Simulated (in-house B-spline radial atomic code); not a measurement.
# Ca¹¹⁺: excited configurations in jj coupling

How much energy does it take to promote electrons of Ca¹¹⁺ to other shells? Each configuration is solved by itself and compared with the reference.

Method: Dirac-Hartree-Fock, average of configuration, Fermi nucleus, basis-set limit. Code: in-house B-spline radial atomic code version 1.

## (1) The system

```
element       : calcium (Z = 20)
charge        : +11
electrons     : 9
configuration : 1s2 2s2 2p-2 2p+3
Hamiltonian   : Dirac-Coulomb
nucleus       : Fermi, rms radius 3.478 fm
```

In configurations, a minus sign after the shell means j = l − 1/2 and a plus sign j = l + 1/2; the count of electrons follows.

The run's settings:

```ini
Z = 20
electrons = 9.0
configuration = 1s2 2s2 2p-2 2p+3
hamiltonian = dirac
method = hf
spin_polarised = False
nucleus = fermi
rms_radius = 3.4776
mass_number = 40
atomic_mass = 39.96259085
speed_of_light = 137.035999084
```

From the earlier run of the reference: total energy -621.570956 hartree. Levels, eight at most:

| orbital | occupation | energy (eV) | <r> (bohr) |
| --- | --- | --- | --- |
| 1s1/2 | 2 | -4414.72 | 0.07662 |
| 2s1/2 | 2 | -743.55 | 0.3509 |
| 2p1/2 | 2 | -666.17 | 0.3111 |
| 2p3/2 | 3 | -663.31 | 0.3131 |

## (2) 1s2 2s2 2p+4 4s1

Settings: those of step 1 with these lines changed.

```diff
@@ -2,3 +2,3 @@
 electrons = 9.0
-configuration = 1s2 2s2 2p-2 2p+3
+configuration = 1s2 2s2 2p+4 4s1
 hamiltonian = dirac
```

From the run's result record (rounded, not every field):

```text
{
  "status": "converged",
  "iterations": 8,
  "energy [hartree]": {"total": -602.238420556, "kinetic": 607.538878645, "nuclear": -1313.77717809, "coulomb": 129.239329062, "exact_exchange": -25.2394501736},
  "breit [hartree]": {"gaunt": 0.1706805, "retardation": -0.01202179, "frequency_dependence": -0.000275342},
  "qed [hartree]": {"self_energy": 0.1366381, "uehling": -0.01001123, "wichmann_kroll": 3.682708e-05},
  "recoil [hartree]": 0.007104368,
  "total_with_corrections [hartree]": -601.946269152,
  "orbitals [hartree, bohr; first row names the columns]": [
    ["name", "occ", "eps", "<r>"],
    ["1s1/2", 2.0, -164.98671, 0.076516],
    ["2s1/2", 2.0, -28.946028, 0.34498],
    ["2p3/2", 4.0, -26.257298, 0.30544],
    ["4s1/2", 1.0, -5.3438782, 1.6913]
  ],
  "sum_r [bohr^k]": {"-1": 65.68891, "1": 3.756078, "2": 3.963903},
  "energy_minus_base [hartree]": 19.3325355,
  "energy_minus_base_with_corrections [hartree]": 19.3176407
}
```

Wall time 0.34 s (1 thread, shared host).

energy_minus_base is the energy less that of the reference run.

## (3) Run with 1s2 2s2 2p-2 2p+2 6p+1

Settings: those of step 2 with these lines changed.

```diff
@@ -2,3 +2,3 @@
 electrons = 9.0
-configuration = 1s2 2s2 2p+4 4s1
+configuration = 1s2 2s2 2p-2 2p+2 6p+1
 hamiltonian = dirac
```

Results of the run:

```text
{
  "status": "converged",
  "iterations": 8,
  "energy [hartree]": {"total": -599.434110015, "kinetic": 605.304405884, "nuclear": -1305.61136679, "coulomb": 124.177971091, "exact_exchange": -23.3051201995},
  "breit [hartree]": {"gaunt": 0.1792897, "retardation": -0.01199833, "frequency_dependence": -0.0001503294},
  "qed [hartree]": {"self_energy": 0.1354099, "uehling": -0.009979958, "wichmann_kroll": 3.671274e-05},
  "recoil [hartree]": 0.007048215,
  "total_with_corrections [hartree]": -599.13445408,
  "orbitals [hartree, bohr; first row names the columns]": [
    ["name", "occ", "eps", "<r>"],
    ["1s1/2", 2.0, -165.35649, 0.076523],
    ["2s1/2", 2.0, -29.317821, 0.34502],
    ["2p1/2", 2.0, -26.79789, 0.30325],
    ["2p3/2", 2.0, -26.735686, 0.3049],
    ["6p3/2", 1.0, -2.145479, 4.117]
  ],
  "sum_r [bohr^k]": {"-1": 65.28062, "1": 6.176457, "2": 19.74383},
  "energy_minus_base [hartree]": 22.136846,
  "energy_minus_base_with_corrections [hartree]": 22.1294558
}
```

Wall time 0.54 s (1 thread, shared host).

## (4) Run with 1s2 2s1 2p-1 2p+4 3s1

Settings: those of step 3 with these lines changed.

```diff
@@ -2,3 +2,3 @@
 electrons = 9.0
-configuration = 1s2 2s2 2p-2 2p+2 6p+1
+configuration = 1s2 2s1 2p-1 2p+4 3s1
 hamiltonian = dirac
```

Results of the run:

```text
{
  "status": "converged",
  "iterations": 13,
  "energy [hartree]": {"total": -604.324024932, "kinetic": 609.601803645, "nuclear": -1324.29413337, "coulomb": 132.658561011, "exact_exchange": -22.2902562148},
  "breit [hartree]": {"gaunt": 0.1769058, "retardation": -0.01360945, "frequency_dependence": -0.0002891405},
  "qed [hartree]": {"self_energy": 0.1310058, "uehling": -0.009630267, "wichmann_kroll": 3.54293e-05},
  "recoil [hartree]": 0.006847673,
  "total_with_corrections [hartree]": -604.032759051,
  "orbitals [hartree, bohr; first row names the columns]": [
    ["name", "occ", "eps", "<r>"],
    ["1s1/2", 2.0, -163.95511, 0.076643],
    ["2s1/2", 1.0, -27.389012, 0.33137],
    ["2p1/2", 1.0, -25.691929, 0.30495],
    ["2p3/2", 4.0, -25.391679, 0.30766],
    ["3s1/2", 1.0, -11.397836, 0.90999]
  ],
  "sum_r [bohr^k]": {"-1": 66.21476, "1": 2.930224, "2": 1.640844},
  "energy_minus_base [hartree]": 17.2469311,
  "energy_minus_base_with_corrections [hartree]": 17.2311508
}
```

Run time: 0.66 s. Hardware: 1 thread, shared host.

## (5) Configuration 1s2 2s2 2p-1 2p+3 3s1

Settings: those of step 4 with these lines changed.

```diff
@@ -2,3 +2,3 @@
 electrons = 9.0
-configuration = 1s2 2s1 2p-1 2p+4 3s1
+configuration = 1s2 2s2 2p-1 2p+3 3s1
 hamiltonian = dirac
```

Results of the run:

```text
{
  "status": "converged",
  "iterations": 8,
  "energy [hartree]": {"total": -607.347924433, "kinetic": 613.00690405, "nuclear": -1328.73643208, "coulomb": 130.927970026, "exact_exchange": -22.5463664295},
  "breit [hartree]": {"gaunt": 0.1747989, "retardation": -0.01216679, "frequency_dependence": -0.0002092213},
  "qed [hartree]": {"self_energy": 0.1370114, "uehling": -0.01006304, "wichmann_kroll": 3.70175e-05},
  "recoil [hartree]": 0.007162277,
  "total_with_corrections [hartree]": -607.051353936,
  "orbitals [hartree, bohr; first row names the columns]": [
    ["name", "occ", "eps", "<r>"],
    ["1s1/2", 2.0, -164.33339, 0.076524],
    ["2s1/2", 2.0, -28.432266, 0.34547],
    ["2p1/2", 1.0, -26.009329, 0.30354],
    ["2p3/2", 3.0, -25.754173, 0.30603],
    ["3s1/2", 1.0, -10.163152, 0.89589]
  ],
  "sum_r [bohr^k]": {"-1": 66.43688, "1": 2.961512, "2": 1.660374},
  "energy_minus_base [hartree]": 14.2230316,
  "energy_minus_base_with_corrections [hartree]": 14.2125559
}
```

It took 0.44 s on 1 thread, shared host.

## (6) Configuration 1s2 2s1 2p-2 2p+3 5s1

Settings: those of step 5 with these lines changed.

```diff
@@ -2,3 +2,3 @@
 electrons = 9.0
-configuration = 1s2 2s2 2p-1 2p+3 3s1
+configuration = 1s2 2s1 2p-2 2p+3 5s1
 hamiltonian = dirac
```

Results of the run:

```text
{
  "status": "converged",
  "iterations": 11,
  "energy [hartree]": {"total": -597.606590118, "kinetic": 603.106783235, "nuclear": -1304.70001826, "coulomb": 126.180566135, "exact_exchange": -22.1939212243},
  "breit [hartree]": {"gaunt": 0.180641, "retardation": -0.01346129, "frequency_dependence": -0.0002286973},
  "qed [hartree]": {"self_energy": 0.1296377, "uehling": -0.009561552, "wichmann_kroll": 3.517727e-05},
  "recoil [hartree]": 0.006757693,
  "total_with_corrections [hartree]": -597.312770125,
  "orbitals [hartree, bohr; first row names the columns]": [
    ["name", "occ", "eps", "<r>"],
    ["1s1/2", 2.0, -164.82337, 0.076635],
    ["2s1/2", 1.0, -29.255147, 0.34904],
    ["2p1/2", 2.0, -26.335891, 0.30471],
    ["2p3/2", 3.0, -26.225242, 0.30666],
    ["5s1/2", 1.0, -3.3705541, 2.7354]
  ],
  "sum_r [bohr^k]": {"-1": 65.23505, "1": 4.767161, "2": 9.125796},
  "energy_minus_base [hartree]": 23.9643659,
  "energy_minus_base_with_corrections [hartree]": 23.9511397
}
```

Run time: 0.72 s. Hardware: 1 thread, shared host.

## (7) All configurations in order

| net move | configuration | energy above the reference (eV) | with Breit, QED, recoil (eV) | largest <r> (bohr) |
| --- | --- | --- | --- | --- |
| 2p1/2 → 3s | 1s2 2s2 2p-1 2p+3 3s1 | 387.03 | 386.74 | 0.896 |
| 2p1/2, 2s → 2p3/2, 3s | 1s2 2s1 2p-1 2p+4 3s1 | 469.31 | 468.88 | 0.910 |
| 2×2p1/2 → 2p3/2, 4s | 1s2 2s2 2p+4 4s1 | 526.07 | 525.66 | 1.69 |
| 2p3/2 → 6p3/2 | 1s2 2s2 2p-2 2p+2 6p+1 | 602.37 | 602.17 | 4.12 |
| 2s → 5s | 1s2 2s1 2p-2 2p+3 5s1 | 652.10 | 651.74 | 2.74 |

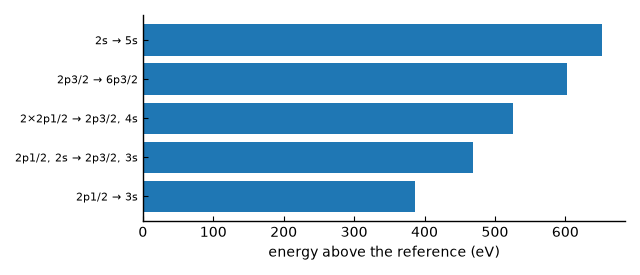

Energy of each configuration above the reference.

What this shows: At the bottom stands 2p1/2 → 3s (387.03 eV), at the top 2s → 5s (652.10 eV). Two partly filled shells share a symmetry and can mix in the average, which may lower the energy, for: 2p1/2, 2s → 2p3/2, 3s; 2p3/2 → 6p3/2; 2s → 5s. These are averages over configurations, without correlation, not spectroscopic levels.
